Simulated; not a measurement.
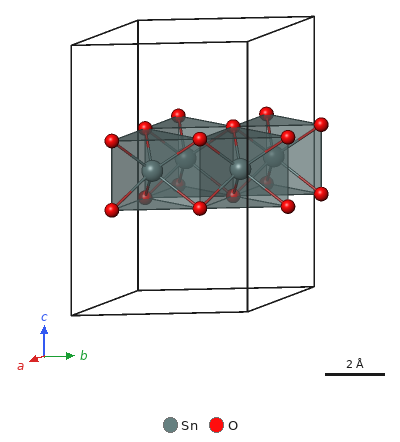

The input geometry (polyhedral view of the 2 × 2 repeat of the cell, with the vacuum cut short, seen slightly off an axis; polyhedra are completed across the faces of the cell).

**Single-point calculation, with input and output: SnO₂**

System: SnO₂ (slab, 3 atoms in the cell).
Method: DFT, r2SCAN, plane waves, PAW, no spin polarisation.

Some settings of this run were made unusual or wrong on purpose. The geometry comes from this level: r2SCAN.

What the program printed:
```
Engine: dft, x86_64-unknown-linux-gnu
Pseudopotentials: kind: paw
Pseudopotential: Sn, paw, valence charge 14, recommended cutoff 500 eV (meta_gga), Sn.paw
Pseudopotential: O, paw, valence charge 6, recommended cutoff 500 eV (meta_gga), O.paw
Functional definition: r2SCAN
  parameter k0 = 0.174
  parameter k1 = 0.065
  parameter a1 = 4.9479
  exchange = r2scan_x(k0 = k0, k1 = k1, a1 = a1)
  correlation = r2scan_c
Crystal: 3 atoms, lattice volume = 234.565 Å³
Basis set: ecut = 500 eV, 6033 PW (Γ), exchange–correlation on 96×96×864 points (64 copies of the dense FFT grid, shifted against one another)
Bands: 17, of which v1, the nominal top of the filled ones, is band 13 counted from 1 (12 counted from 0)
Symmetry: 12 space group operations
Space group: P-6m2 (ITA 187), of the structure as read, at distance tolerance 6.2e-5 Å
k-points: 1
Non-local potential: Sn, projectors of the file, l = 0: 2, l = 1: 2, l = 2: 2, l = 3: 2
Non-local potential: O, projectors of the file, l = 0: 2, l = 1: 2, l = 2: 1
PAW form: soft (Blöchl's): semilocal exchange-correlation on the pseudo side does not see the compensation charge
PAW frozen core: Sn, regenerated for the run's functional (the file was generated under x = pbe(κ = 0.804, μ = 0.2195149727645171), c = pbe(β = 0.06672455060314922))
PAW frozen core: O, regenerated for the run's functional (the file was generated under x = pbe(κ = 0.804, μ = 0.2195149727645171), c = pbe(β = 0.06672455060314922))
PAW one-centre angular grid: Sn, 590 points (default); XC on 249 of its mesh's 2787 points in the sphere
PAW one-centre angular grid: O, 302 points (default); XC on 160 Gauss nodes
Initial density: superposition of atomic densities (neutral atoms: chi_scale 0, normalization atom), corrected by the library's trained network
Initial wavefunctions: pseudopotential atomic-orbital guess
Functional: x = r2scan, c = r2scan; τ floored in thin density (d = 2e-4 eV/Å³)
SCF iter   1: F=—  HF=-7164.937984 eV  |F-HF|=—  |Δ(HF+E_count)|=         —  Δρ=5.29e-2  dr2=4.43e0  dr2_τ=6.62e-1  ethr=1.77e-3  ⟨swp⟩=7.0  Hψ=97  notcnv=0  defer=2
preconditioner: auto → none  [insulator: Δε(μ)=1.847 eV  Ē_g=18.137 eV  n_scr=16 (ndim 8)  ℏωp=12.4 eV  f_vac=0.814  ε∞_Penn≈1.5]
SCF iter   2: F=—  HF=-7164.194173 eV  |F-HF|=—  |Δ(HF+E_count)|=   7.44e-1  Δρ=2.88e-2  dr2=8.66e-1  dr2_τ=1.72e-1  ethr=1.77e-3  ⟨swp⟩=5.0  Hψ=58  notcnv=0  defer=2
SCF iter   3: F=—  HF=-7164.042833 eV  |F-HF|=—  |Δ(HF+E_count)|=   1.51e-1  Δρ=1.34e-2  dr2=1.09e-1  dr2_τ=9.12e-3  ethr=1.77e-3  ⟨swp⟩=3.0  Hψ=41  notcnv=0  defer=2
SCF iter   4: F=—  HF=-7164.065757 eV  |F-HF|=—  |Δ(HF+E_count)|=   2.29e-2  Δρ=1.53e-3  dr2=2.37e-3  dr2_τ=3.56e-4  ethr=4.18e-4  ⟨swp⟩=4.0  Hψ=45  notcnv=0  defer=2
SCF iter   5: F=—  HF=-7164.065939 eV  |F-HF|=—  |Δ(HF+E_count)|=   1.82e-4  Δρ=3.52e-4  dr2=1.56e-4  dr2_τ=8.74e-6  ethr=9.12e-6  ⟨swp⟩=4.0  Hψ=41  notcnv=0  defer=2
SCF iter   6: F=—  HF=-7164.065997 eV  |F-HF|=—  |Δ(HF+E_count)|=   5.84e-5  Δρ=2.08e-4  dr2=8.31e-5  dr2_τ=2.53e-6  ethr=6.00e-7  ⟨swp⟩=4.0  Hψ=49  notcnv=0  defer=2
SCF iter   7: F=—  HF=-7164.065950 eV  |F-HF|=—  |Δ(HF+E_count)|=   4.75e-5  Δρ=4.90e-5  dr2=4.07e-6  dr2_τ=1.28e-7  ethr=3.19e-7  ⟨swp⟩=3.0  Hψ=33  notcnv=0  defer=2
SCF iter   8: F=—  HF=-7164.065961 eV  |F-HF|=—  |Δ(HF+E_count)|=   1.11e-5  Δρ=1.21e-5  dr2=3.28e-7  dr2_τ=1.98e-8  ethr=1.57e-8  ⟨swp⟩=4.0  Hψ=48  notcnv=0  defer=2
SCF iter   9: F=—  HF=-7164.065952 eV  |F-HF|=—  |Δ(HF+E_count)|=   8.90e-6  Δρ=3.77e-6  dr2=2.71e-8  dr2_τ=1.82e-9  ethr=1.26e-9  ⟨swp⟩=4.0  Hψ=44  notcnv=0  defer=2
SCF iter  10: F=—  HF=-7164.065952 eV  |F-HF|=—  |Δ(HF+E_count)|=   3.81e-9  Δρ=6.02e-7  dr2=9.35e-10  dr2_τ=9.36e-11  ethr=1.04e-10  ⟨swp⟩=3.0  Hψ=35  notcnv=0  defer=2
SCF iter  11: F=—  HF=-7164.065952 eV  |F-HF|=—  |Δ(HF+E_count)|=  2.80e-10  Δρ=1.84e-7  dr2=7.74e-11  dr2_τ=4.14e-12  ethr=3.59e-12  ⟨swp⟩=4.0  Hψ=38  notcnv=0  defer=2
SCF iter  12: F=-7164.065952 eV  HF=-7164.065952 eV  |F-HF|=2.36e-11  |Δ(HF+E_count)|=  1.82e-11  Δρ=6.76e-8  dr2=8.47e-12  dr2_τ=7.58e-13  ethr=1.00e-12  ⟨swp⟩=17.0  Hψ=125  notcnv=0
SCF 1 converged in 12 iterations: F = -7164.065952 eV  dr2 = 8.47e-12
  greatest PAW one-centre occupation: 0.995 electrons in one spin orbital (limit 2), on the Sn atom at site 0 (counted from 0), in its partial waves of l = 2
```

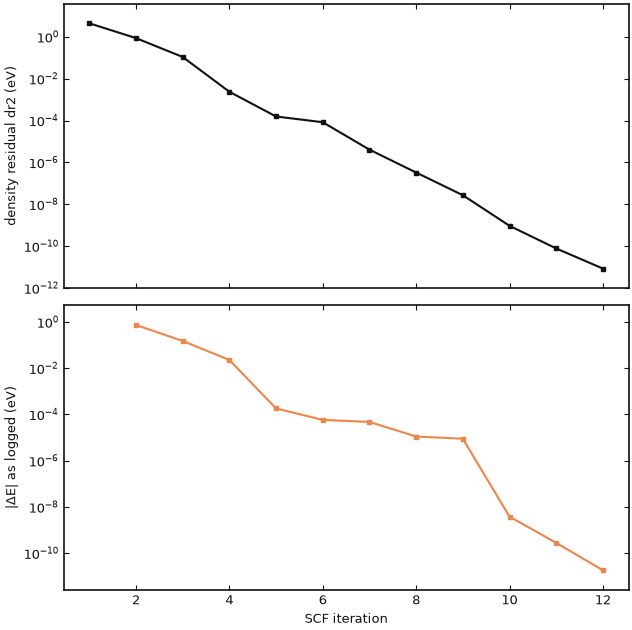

Convergence of the self-consistent field: density residual dr2 and size of the energy change against the SCF iteration. The residual falls at every step.

```
NSCF: frozen V_eff on 1 k-points
Optics k sum: 0 of 1 k-points
Optics k sum: 1 of 1 k-points
Optics k sum: 0 of 1 k-points
Optics k sum: 1 of 1 k-points
Optics k sum: 0 of 1 k-points
Optics k sum: 1 of 1 k-points
NSCF: frozen V_eff on 1 k-points
Optics k sum: 0 of 1 k-points
Optics k sum: 1 of 1 k-points
Optics k sum: 0 of 1 k-points
Optics k sum: 1 of 1 k-points
Optics k sum: 0 of 1 k-points
Optics k sum: 1 of 1 k-points
NSCF: frozen V_eff on 1 k-points
Optics k sum: 0 of 1 k-points
Optics k sum: 1 of 1 k-points
Optics k sum: 0 of 1 k-points
Optics k sum: 1 of 1 k-points
Optics k sum: 0 of 1 k-points
Optics k sum: 1 of 1 k-points
output.optics: what the bands over the 307 summed would add to eps1, eps2 and the energy-loss function is held between a lower and an upper bound (2 Lanczos steps). eps1, eps2 and their loss function (loss_summed_bands) are given on every row as the summed bands alone make them. Along an axis, on a row where the two bounds hold the loss function to about 1 % of the greater of itself and 0.5 % of |1/eps|, its cell (loss_completed) is given, with the completed eps1 and eps2 that it is formed of (a cell that is left empty reads nan in the table and null in the record). The two bounds hold it so along every axis on all 31 rows up to 6.000 eV. The run works to bound the rows up to 28.460 eV and no higher ones: a peak of the loss function over that energy may be left empty with no warning. To have the run work for it, set output.optics.bands.spectra_wanted_up_to to a higher energy. To bound the rows up to 28.460 eV, whichever of them the table shows (the first pass's bands fell short of that, or broke a premise of the two bounds), the run solved the spectra's band pass at 109, 190 and 307 bands: a run solves no more than 3 such passes. perfect_screening_sum, loss_f_sum_n_eff and, beside carriers, perfect_screening_limit are those of loss_summed_bands: over the bounded function the two sums would run over rows that are not all bounded, and lack what the bands left out lay past the top of the energy grid. Bounded is said of the bands left out alone, which are those that the basis at basis.ecutwfc holds: it says nothing of that cutoff, of the k-point mesh, of what the sum inside its cells errs by (eps2_relative_error), of the factors of all_electron_strengths, nor of how far the SCF is converged. The bands left out are taken at the k-points, and what their mean over the points' cells stands off that by is in neither bound: what is assumed of it, which the test of a row counts in, is 0.04 % of |eps| at the most among the values given; a lone k-point or star has no spread of its own, and two or three are taken to part by no less than one; an output.optics.nscf_kmesh whose points fall into four stars or more gives its own (unshifted, two points a side of a simple cubic cell, which gave two of 64 atoms their empty rows back, and three of a face- or body-centred one)
SCF converged after 12 iterations
Free energy (F): -7164.065952 eV
Harris-Foulkes:  -7164.065952 eV  (|F-HF|=2.36e-11)
Internal energy: -7164.065952 eV  (E = F + TS)
E sigma→0 (E₀):  -7164.065952 eV
Fermi energy:    -8.880090 eV
--- Per-component energies (eV) ---
  E_band       = -548.824115
  E_kinetic    = 555.681826
  E_local      = -47522.019421  (includes V_loc(G=0)·N_el)
  E_nonlocal   = 67.861675
  E_hartree    = 23547.829711
  E_xc         = -519.892691
  E_vxc        = -314.626393  (∫ρ·V_xc dr)
  E_paw        = -4489.265657  (= ΣΔE_a)
  E_vpaw       = -452.102292  (= ΣTr[D̂ρ^β])
  E_aug_tail   = 0.002182  (compensation charges beyond the density's cutoff)
  E_vtau       = 20.718720  (kinetic-family band-sum trace: ∫τ·v_τ [+ j·A + Jᵃ·Aᵃ] dr)
  E_ewald      = 21195.064985
  E_core_change = 0.671438  (= ΣΔE_core)
  E_smearing   = -0.000000  (= −TS)
  E_closure    = -0.000000  (closes the sum)
  Σ components = -7164.065952   (vs F -7164.065952, Δ=0.00e0)
--- Band table (eV) ---
  k-point 0: bands = ["-32.0171", "-32.0058", "-32.0058", "-31.6903", "-31.6903", "-28.2934", "-26.0339", "-14.5963", "-9.6620", "-9.6620", "-8.9953", "-8.8801", "-8.8801", "-7.9331", "-2.2957", "0.2330", "0.3044"]
```

The run was set up as follows.

Input file:
```yaml
crystal:
  lattice:
    - [3.062098335, 0.0, 0.0]
    - [-1.5310491675, 2.651854947, 0.0]
    - [0.0, 0.0, 28.8864204808]
  atoms:
    - { symbol: Sn, position: [0.3333333333, 0.6666666667, 0.3115650832] }
    - { symbol: O, position: [0.6666666667, 0.3333333333, 0.3533667906] }
    - { symbol: O, position: [0.6666666667, 0.3333333333, 0.2697633758] }
  periodic: [true, true, false]
kpoints:
  mp_grid: { grid: [1, 1, 1] }
hamiltonian:
  xc: r2scan
scf:
  occupations: { method: fixed }
output:
  optics:
    e_range: [0, 6]
    de: 0.2
    sigma: 0.03
    scissors: 0
    scheme: gaussian
    bands: auto
```

Run as:
```bash
dft run input.yaml --threads 4 --pin off --max-ram 5529MiB --backend cpu --events-out ev --progress --plain --runs-dir out
```

Outcome:

- outcome: converged
- electrons treated: 26
- free energy: −7164.0660 eV
- Fermi energy: −8.880 eV
- gap on the k-point mesh: 0.95 eV
- hardware: 4 threads of Intel Xeon @ 2.90GHz (Ice Lake), 16 GiB of memory available, shared host
- wall time: 25 s (CPU time 81 s)
- peak memory: 1.2 GiB

Diagnosis:

Some settings of this run were drawn to be unusual or wrong. It converged; results that depend on the unusual settings are not reference values.
